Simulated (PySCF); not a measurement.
## Run report: C5H9P, excited-state calculation

C5H9P, SMILES CCC1=CP1C, computed with TDDFT PBE0/def2-SVPD, vertical, gas phase, core orbitals frozen in the response (PySCF 2.14.0).

The run did not end well. The geometry comes from this level: GFN2-xTB.

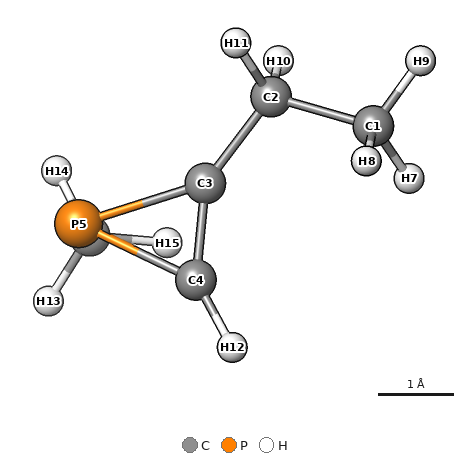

Fig. 1: The structure (ball-and-stick view, seen at a tilt; atoms are numbered from 1 in the order of the input). Bond lengths as drawn: C–C 1.31 to 1.53 Å, C–H 1.07 to 1.09 Å and C–P 1.84 to 1.88 Å.

Input file
```
{"job": {"kind": "uv", "xc": "PBE0", "basis": "def2-SVPD", "nstates": 3, "ntriplets": 5, "tda": false, "scf": {"diis": false, "max_cycle": 90}}, "charge": 0, "multiplicity": 1}
C     -2.370829     0.002004    -0.105568
C     -1.136640     0.719123    -0.646145
C      0.011284    -0.192260    -0.768450
C      0.471979    -1.404497    -0.585457
P      1.760920    -0.327246    -1.326579
C      2.670630     0.268954     0.202138
H     -2.167814    -0.411998     0.879272
H     -2.652996    -0.812013    -0.768824
H     -3.205916     0.694013    -0.026088
H     -0.860682     1.546088     0.016114
H     -1.347777     1.151215    -1.629219
H      0.236180    -2.391166    -0.255684
H      3.564396    -0.336734     0.347030
H      2.983944     1.301764     0.054381
H      2.038909     0.200742     1.085512
```

The first line tells a small driver script what to run in PySCF; the rest is the geometry in Å.

Run as:
```bash
OMP_NUM_THREADS=1 python <driver script> task.json out
```

What the program printed
```
final grid: 116320 points
cycle   1  E = -536.5911137687  dE =  5.795e-01  |g| = 3.757e-01  |ddm| = 6.614e+00
cycle   2  E = -536.5854687237  dE =  5.645e-03  |g| = 4.064e-01  |ddm| = 1.342e+00
cycle   3  E = -536.5632422050  dE =  2.223e-02  |g| = 5.008e-01  |ddm| = 1.439e+00
cycle   4  E = -536.5143166708  dE =  4.893e-02  |g| = 6.377e-01  |ddm| = 1.815e+00
cycle   5  E = -536.4279798639  dE =  8.634e-02  |g| = 8.471e-01  |ddm| = 2.484e+00
cycle   6  E = -536.1969485805  dE =  2.310e-01  |g| = 1.201e+00  |ddm| = 3.450e+00
cycle   7  E = -534.4393809461  dE =  1.758e+00  |g| = 2.395e+00  |ddm| = 5.939e+00
cycle   8  E = -522.0189732205  dE =  1.242e+01  |g| = 5.530e+00  |ddm| = 4.712e+01
cycle   9  E = -489.1503952938  dE =  3.287e+01  |g| = 8.799e+00  |ddm| = 8.261e+01
cycle  10  E = -396.7878387060  dE =  9.236e+01  |g| = 1.488e+01  |ddm| = 1.923e+02
[... 70 cycles left out ...]
cycle  81  E = -149.5486314750  dE =  1.589e+02  |g| = 1.999e+01  |ddm| = 4.601e+02
cycle  82  E = -308.4941485089  dE = -1.589e+02  |g| = 1.237e+01  |ddm| = 4.601e+02
cycle  83  E = -149.5486314750  dE =  1.589e+02  |g| = 1.999e+01  |ddm| = 4.601e+02
cycle  84  E = -308.4941485089  dE = -1.589e+02  |g| = 1.237e+01  |ddm| = 4.601e+02
cycle  85  E = -149.5486314750  dE =  1.589e+02  |g| = 1.999e+01  |ddm| = 4.601e+02
cycle  86  E = -308.4941485089  dE = -1.589e+02  |g| = 1.237e+01  |ddm| = 4.601e+02
cycle  87  E = -149.5486314750  dE =  1.589e+02  |g| = 1.999e+01  |ddm| = 4.601e+02
cycle  88  E = -308.4941485089  dE = -1.589e+02  |g| = 1.237e+01  |ddm| = 4.601e+02
cycle  89  E = -149.5486314750  dE =  1.589e+02  |g| = 1.999e+01  |ddm| = 4.601e+02
cycle  90  E = -308.4941485089  dE = -1.589e+02  |g| = 1.237e+01  |ddm| = 4.601e+02
SCF not converged, last energy = -308.4941485089
```

What the run reported

```csv
quantity,value
outcome,not converged
total energy,−308.494149 hartree
HOMO,−129.24 eV
LUMO,−128.84 eV
dipole moment,404.36 D
hardware,"1 CPU thread, shared host"
wall time,83 s
peak memory,0.71 GiB
```

Some settings of this run were drawn to be unusual or wrong. The run did not converge. At least one of its steps failed, so the values that rest on that step are not results.

Hardware: one thread of Arm Neoverse V1. The machine was shared with other jobs.
